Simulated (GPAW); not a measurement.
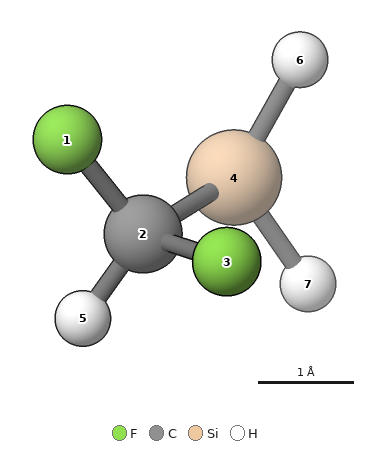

Fig. 1: The structure as given in the input (ball-and-stick view, seen at a tilt; atoms are numbered from 1 in the order of the input). Bond lengths as drawn: C–F 1.36 to 1.37 Å, C–H 1.10 Å, C–Si 1.94 Å and H–Si 1.45 to 1.46 Å.

## Run report: CH3F2Si, property calculation

CH3F2Si, multiplicity 2, SMILES FC(F)[SiH2], computed with revPBE/real-space grid, UKS, scalar-relativistic datasets (GPAW 26.7.0).

The geometry comes from this level: GFN2-xTB.

Output:
```
__  _  _
 | _ |_)|_||  |
 |__||  | ||/\| - 26.7.0

units:  Angstrom and eV
cores:  1
OpenMP: False

Versions:
  Python: 3.12.14
  ASE:    3.29.0
  Numpy:  2.5.5
  Scipy:  1.18.1
  Libxc:  7.0.0

Input parameters:
  mode=FD(),
  h=0.18,
  maxiter=100,
  occupations=Occupations(name='fermi-dirac', width=0.01, fixmagmom=True),
  symmetry=Symmetry(point_group=False, time_reversal=False),
  xc=XC(name='revPBE')

Diagonalizing LCAO Hamiltonian
Converting LCAO to fd mode
        .----------------------------.
       /|                            |
      / |                            |
     /  |                            |
    /   |                            |
   /    |                            |
  /     |                            |
 *      |                            |
 |      |       H                    |
 |      |                            |
 |      |        SiF   F             |
 |      |         H C                |
 |      |           H                |
 |      |                            |
 |      .----------------------------.
 |     /                            /
 |    /                            /
 |   /                            /
 |  /                            /
 | /                            /
 |/                            /
 *----------------------------*

Atoms  # Å, Bohr magnetons
|   | symbol |        x |        y |        z |    initial magnetic moments |
|---|--------|----------|----------|----------|-----------------------------|
| 0 |      F | 6.170530 | 4.500000 | 7.113550 | ( 0.0000,  0.0000,  0.2500) |
| 1 |      C | 6.420320 | 5.315570 | 6.051720 | ( 0.0000,  0.0000,  0.2500) |
| 2 |      F | 7.496150 | 6.080720 | 6.416980 | ( 0.0000,  0.0000,  0.2500) |
| 3 |     Si | 4.891910 | 6.442810 | 5.680610 | ( 0.0000,  0.0000,  0.2500) |
| 4 |      H | 6.760830 | 4.673880 | 5.225630 | ( 0.0000,  0.0000,  0.0000) |
| 5 |      H | 4.500000 | 7.135640 | 6.895520 | ( 0.0000,  0.0000,  0.0000) |
| 6 |      H | 5.191730 | 7.239230 | 4.500000 | ( 0.0000,  0.0000,  0.0000) |

Unit cell  # Å
| periodic |         x |         y |         z |   lengths |    angles |
|----------|-----------|-----------|-----------|-----------|-----------|
|       no | 11.996150 |  0.000000 |  0.000000 | 11.996150 | 90.000000 |
|       no |  0.000000 | 11.739230 |  0.000000 | 11.739230 | 90.000000 |
|       no |  0.000000 |  0.000000 | 11.613550 | 11.613550 | 90.000000 |

Number of symmetries: 1
Symmetry operations  # r_c * U_cc + t_c -> r_c
|   | kind |            matrix            |
|---|------|------------------------------|
| 0 |  E   |  1, 0, 0,  0, 1, 0,  0, 0, 1 |

BZ-sampling:
  Number of BZ points: 1
  Number of IBZ points: 1

  Monkhorst-Pack size: [1, 1, 1]
  Monkhorst-Pack shift: [0, 0, 0]

K-points  # in reciprocal-cell coordinates
|   |                                coordinates |     weight |
|---|--------------------------------------------|------------|
| 0 | (  0.00000000,   0.00000000,   0.00000000) | 1.00000000 |

Uniform wave function grid shape: (np.int64(67), np.int64(63), np.int64(63))
Spin-components: 2 (collinear spins)
Bands:           19
Projectors:      29
Spin-degeneracy: 1
Datatype:        float64

  Storage: CPU
  Wave functions: 80_840_592 bytes (80_840_592 per core)

Parallelization:
  kpt:    1
  domain: 1
  band:   1

Density:
  Valence electrons: 25.0
  Components: 2
  Grid points: [68 64 64]
  Charge: 0.0  # |e|

Potential:
  Grid points: [68 64 64]

species:
  F:
    name:    Fluorine
    Z:       9.0
    valence: 7
    core:    2
    charge:  0.0  # [|e|]
    file:    F.revPBE.gz
    compensation charges:
      type: gauss
      rc: 0.20  # [Å]
      lmax: 2
    cutoffs:
      filter: 1.14  # [Å]
      core: 0.74  # [Å]
    projectors
    | kind |    occ | energy [eV] | rcut [Å] |
    |------|--------|-------------|----------|
    |   2s |  2.000 |     -29.933 |    0.635 |
    |   2p |  5.000 |     -11.043 |    0.635 |
    |    s |        |      -2.721 |    0.635 |
    |    p |        |      16.168 |    0.635 |
    |    d |        |       0.000 |    0.635 |

    Using partial waves for F as LCAO basis

  C:
    name:    Carbon
    Z:       6.0
    valence: 4
    core:    2
    charge:  0.0  # [|e|]
    file:    C.revPBE.gz
    compensation charges:
      type: gauss
      rc: 0.20  # [Å]
      lmax: 2
    cutoffs:
      filter: 1.14  # [Å]
      core: 1.14  # [Å]
    projectors
    | kind |    occ | energy [eV] | rcut [Å] |
    |------|--------|-------------|----------|
    |   2s |  2.000 |     -13.783 |    0.635 |
    |   2p |  2.000 |      -5.237 |    0.635 |
    |    s |        |      13.429 |    0.635 |
    |    p |        |      21.974 |    0.635 |
    |    d |        |       0.000 |    0.635 |

    Using partial waves for C as LCAO basis

  Si:
    name:    Silicon
    Z:       14.0
    valence: 4
    core:    10
    charge:  0.0  # [|e|]
    file:    Si.revPBE.gz
    compensation charges:
      type: gauss
      rc: 0.33  # [Å]
      lmax: 2
    cutoffs:
      filter: 1.86  # [Å]
      core: 2.06  # [Å]
    projectors
    | kind |    occ | energy [eV] | rcut [Å] |
    |------|--------|-------------|----------|
    |   3s |  2.000 |     -10.782 |    1.058 |
    |   3p |  2.000 |      -4.060 |    1.058 |
    |    s |        |      16.430 |    1.058 |
    |    p |        |      23.151 |    1.058 |
    |    d |        |       0.000 |    1.058 |

    Using partial waves for Si as LCAO basis

  H:
    name:    Hydrogen
    Z:       1.0
    valence: 1
    core:    0
    charge:  0.0  # [|e|]
    file:    H.revPBE.gz
    compensation charges:
      type: gauss
      rc: 0.15  # [Å]
      lmax: 2
    cutoffs:
      filter: 0.85  # [Å]
      core: 0.53  # [Å]
    projectors
    | kind |    occ | energy [eV] | rcut [Å] |
    |------|--------|-------------|----------|
    |   1s |  1.000 |      -6.547 |    0.476 |
    |    s |        |      20.664 |    0.476 |
    |    p |        |       0.000 |    0.476 |

    Using partial waves for H as LCAO basis

Reference energy: -14387.366688  # eV

eigensolver:
  PPCG
  Converge bands: occupied
  niter=2

density mixing:
  MSR1-Mixer
  Pratt-step length: 0.05
  Maximum mixing coefficient: 0.75
  Old densities: 10
  SVD Regularization: 0.005
  Good broyden scale: 1.0
  Trust region scale: 1.0
  Backstep threshold: 4.0
  History deletion threshold: 6.0
  Fourier metric: weight=20.0, sigma=0.015

occupation numbers:
  Fixed magnetic moment: 1.000
  Fermi-Dirac:
    width: 0.0100  # eV

FastPoissonSolver using
    Stencil: 6*3+1=19 point O(h^6) finite-difference Laplacian
    FFT axes: []
    FST axes: [np.int64(1), np.int64(2), np.int64(0)]

xc functional:
  name: revPBE with 2 nearest neighbor stencil
interpolation: tri-quintic # 5. degree polynomial

Initialization done in: 5.589 s

convergence criteria:
- Maximum [total energy] change in last 3 cyles: 0.0005 eV / valence electron
- Maximum integral of absolute [dens]ity change: 0.0001 electrons / valence electron
- Maximum integral of absolute [eigenst]ate change: 4e-08 eV^2 / valence electron
maximum number of iterations: 100

SCF iterations
|iter     |     time |      energy | eigst |  dens |  magmom |
|---------|----------|-------------|-------|-------|---------|
|iter:   1| 00:00:09 |  -31.293180 | +1.08 |       |  +0.9967|
|iter:   2| 00:00:15 |  -31.197669 | -0.21 | -0.69 |  +0.9968|
|iter:   3| 00:00:22 |  -30.263468 | +0.07 | -0.72 |  +0.9990|
|iter:   4| 00:00:28 |  -30.315975 | -0.57 | -1.27 |  +0.9997|
|iter:   5| 00:00:34 |  -30.327898 | -1.54 | -1.71 |  +0.9999|
|iter:   6| 00:00:41 |  -30.331705 | -2.24 | -2.05 |  +1.0000|
|iter:   7| 00:00:49 |  -30.332017c| -3.03 | -2.69 |  +1.0000|
|iter:   8| 00:01:02 |  -30.332083c| -3.72 | -3.04 |  +1.0000|
|iter:   9| 00:01:10 |  -30.332096c| -4.28 | -3.41 |  +1.0000|
|iter:  10| 00:01:17 |  -30.332099c| -4.94 | -3.86 |  +1.0000|
|iter:  11| 00:01:23 |  -30.332099c| -5.51 | -4.24c|  +1.0000|
|iter:  12| 00:01:30 |  -30.332099c| -6.04 | -4.55c|  +1.0000|
|iter:  13| 00:01:39 |  -30.332099c| -6.72 | -4.94c|  +1.0000|
|iter:  14| 00:01:47 |  -30.332099c| -7.30 | -5.26c|  +1.0000|
|iter:  15| 00:01:54 |  -30.332099c| -7.50c| -5.74c|  +1.0000|

Converged in 15 steps
SCF loop duration: 109.044 s (7.270 s/step)
Energy contributions relative to reference atoms: (reference = -14387.366688)

Energy contributions:
  Kinetic:          40.515977
  Coulomb:         -41.133673
  Zero:              0.489828
  External:          0.000000
  Xc:              -30.204232
  Entropy:          -0.000000
  Spinorbit:         0.000000
  ----------------------------
  Free energy:     -30.332099
  Extrapolated:    -30.332099

dipole moment: (-0.190582, 0.059912, -0.299557)  # |e|*Ang

Total magnetic moment: (0.000000, 0.000000, 1.000000)

Local magnetic moments
|        x |        y |         z |
|----------|----------|-----------|
| 0.000000 | 0.000000 |  0.001035 |  # F    0
| 0.000000 | 0.000000 |  0.003373 |  # C    1
| 0.000000 | 0.000000 |  0.025086 |  # F    2
| 0.000000 | 0.000000 |  0.302970 |  # Si   3
| 0.000000 | 0.000000 | -0.000725 |  # H    4
| 0.000000 | 0.000000 |  0.003870 |  # H    5
| 0.000000 | 0.000000 |  0.003378 |  # H    6

Fermi levels: -2.580, -5.761
Eigenvalues  # (at kpt = [0.000, 0.000, 0.000])
| band index |      eig [eV] | occ [0-1] |      eig [eV] | occ [0-1] |
|------------|---------------|-----------|---------------|-----------|
|          0 |       -31.545 |     1.000 |       -31.520 |     1.000 |
|        ... |               |           |               |           |
|          5 |       -13.349 |     1.000 |       -13.308 |     1.000 |
|          6 |       -11.619 |     1.000 |       -11.422 |     1.000 |
|          7 |       -10.015 |     1.000 |        -9.975 |     1.000 |
|          8 |        -9.675 |     1.000 |        -9.629 |     1.000 |
|          9 |        -9.483 |     1.000 |        -9.439 |     1.000 |
|         10 |        -9.212 |     1.000 |        -9.079 |     1.000 |
|         11 |        -7.362 |     1.000 |        -7.235 |     1.000 |
|         12 |        -5.476 |     1.000 |        -3.591 |     0.000 |
|         13 |        -0.792 |     0.000 |        -0.523 |     0.000 |
|         14 |        -0.294 |     0.000 |        -0.009 |     0.000 |
|         15 |        -0.176 |     0.000 |         0.030 |     0.000 |
|         16 |        -0.011 |     0.000 |         0.253 |     0.000 |
|         17 |         0.466 |     0.000 |         0.668 |     0.000 |
|         18 |         0.613 |     0.000 |         0.863 |     0.000 |

Gap: 2.798 eV
Transition (v -> c):
  (s=1, k=0, n=12, [0.00, 0.00, 0.00]) -> (s=0, k=0, n=13, [0.00, 0.00, 0.00])
No difference between direct/indirect transitions
vacuum-level: 0.000  # V
Energy = -30.33210 eV

Forces  # eV/Ang
|        x |        y |        z |
|----------|----------|----------|
| -0.46491 | -0.85712 |  0.86695 |  # F    0
| -0.22323 | -0.05716 | -0.62867 |  # C    1
|  0.95425 |  0.92542 |  0.24284 |  # F    2
| -0.15552 | -1.04446 | -0.22756 |  # Si   3
| -0.08215 | -0.04092 | -0.25457 |  # H    4
| -0.16643 |  0.54543 |  0.60505 |  # H    5
|  0.11511 |  0.59641 | -0.53393 |  # H    6

Force computation time: 0.285  # s
Forces (eV/Ang)
F    -0.4649   -0.8571    0.8669
C    -0.2232   -0.0572   -0.6287
F     0.9543    0.9254    0.2428
Si   -0.1555   -1.0445   -0.2276
H    -0.0822   -0.0409   -0.2546
H    -0.1664    0.5454    0.6051
H     0.1151    0.5964   -0.5339
Dipole: 1.729 D
Moments: [ 0.001  0.003  0.025  0.303 -0.001  0.004  0.003]
```

This output came from the following input.

The input (ch3f2si_sp.py):
```python
import numpy as np
from ase import Atoms
from ase.units import Bohr, Debye
from gpaw import GPAW

# Set up the molecule
positions_bohr = np.array(
              [[  0.475739,  -2.669333,   2.135617],
               [  0.947773,  -1.128129,   0.129049],
               [  2.980797,   0.317795,   0.819291],
               [ -1.940503,   1.002046,  -0.572247],
               [  1.591244,  -2.340747,  -1.432034],
               [ -2.681106,   2.311305,   1.723600],
               [ -1.373925,   2.507062,  -2.803276]])
atoms = Atoms(["F", "C", "F", "Si", "H", "H", "H"], positions=positions_bohr * Bohr)
atoms.center(vacuum=4.5)
atoms.set_initial_magnetic_moments([0.25, 0.25, 0.25, 0.25, 0.0, 0.0, 0.0])

# Ground state
dft = GPAW(mode="fd",
           h=0.18,
           xc="revPBE",
           occupations={"name": "fermi-dirac", "width": 0.01, "fixmagmom": True},
           maxiter=100,
           symmetry="off",
           txt="-")
atoms.calc = dft

energy = atoms.get_potential_energy()
print(f"Energy = {energy:.5f} eV")
forces = atoms.get_forces()
print("Forces (eV/Ang)")
for symbol, f in zip(atoms.symbols, forces):
    print(f'{symbol:2} {f[0]:9.4f} {f[1]:9.4f} {f[2]:9.4f}')
dipole = atoms.get_dipole_moment() / Debye
print(f"Dipole: {np.linalg.norm(dipole):.3f} D")
print("Moments:", atoms.get_magnetic_moments().round(3))
```

Launched with:
```bash
python3 -u ch3f2si_sp.py | tee ch3f2si_sp.out
```

Key numbers:

```json
{"quantity": "outcome", "value": "converged"}
{"quantity": "energy relative to the program's reference atoms", "value": "−30.3321 eV"}
{"quantity": "largest force", "value": "1.351 eV/Å"}
{"quantity": "dipole moment", "value": "1.73 D"}
{"quantity": "hardware", "value": "1 thread of Intel Xeon @ 2.70GHz, 189 GiB of memory available, shared host"}
{"quantity": "wall time", "value": "1.9 min"}
{"quantity": "peak memory", "value": "0.98 GiB"}
```
